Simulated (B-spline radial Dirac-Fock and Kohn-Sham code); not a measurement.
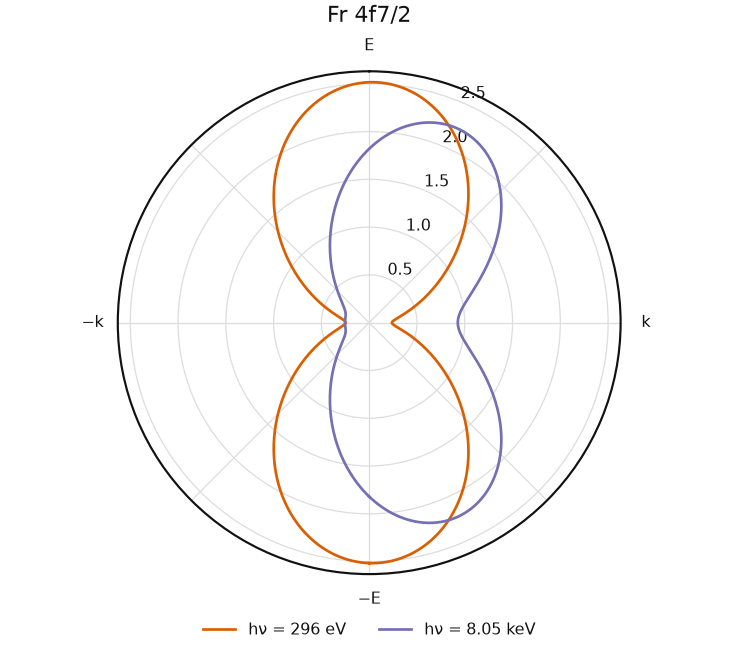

Figure. Angular distribution of photoelectrons from N7 (4f7/2) in the plane of the polarisation E (up) and the photon direction k (right), relative to an isotropic one. The figure is for atomic Fr. The calculation used a Dirac–Hartree–Slater potential; 1 + βP₂(cos θ) + (δ + γ cos²θ) sin θ cos φ with E1 and E1–E2 terms (a B-spline radial atomic code).

At 296 eV, β = 1.516, γ = 0.092 and δ = −0.004. At 8.05 keV, β = 0.820, γ = 1.410 and δ = 0.337. At 8.05 keV the emission 45° forward of E is 4.1 times that 45° backward, and the lobe peaks 24° from E towards k.
